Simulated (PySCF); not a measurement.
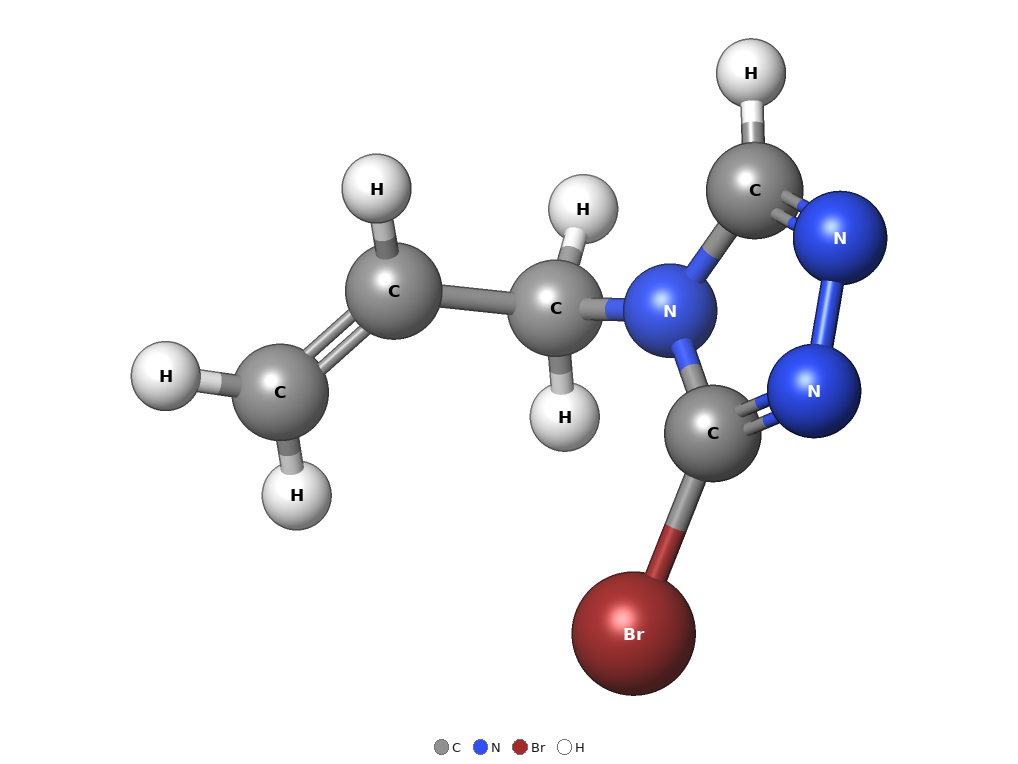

Computed geometry: GFN2-xTB optimisation. No frequency run is at hand to confirm it as a minimum. Method: CAM-B3LYP/def2-SVPD, gas phase (PySCF 2.14.0). Excitations: vertical, linear response.

Computed properties:

The species is C₅H₆BrN₃ (`C=CCn1cnnc1Br`).
- dipole moment: 5.99 D
- HOMO energy (Kohn–Sham orbital): −8.72 eV
- LUMO energy (Kohn–Sham orbital): 0.45 eV
- HOMO–LUMO gap: 9.17 eV
- mean static polarisability: 95.5 bohr³
- lowest vertical singlet excitation: 5.90 eV
- its oscillator strength: 0.001
- brightest of the 8 lowest singlets: 6.58 eV
- its oscillator strength: 0.14

The geometry is semi-empirical. Around Br such bond lengths and angles can be off by a tenth of an ångström or more and by several degrees, and values that hang on the shape move with them.

The TDDFT CAM-B3LYP/def2-SVPD run behind this (15 atoms in its input) needed 3.6 min (wall time) on one thread (processor not recorded).
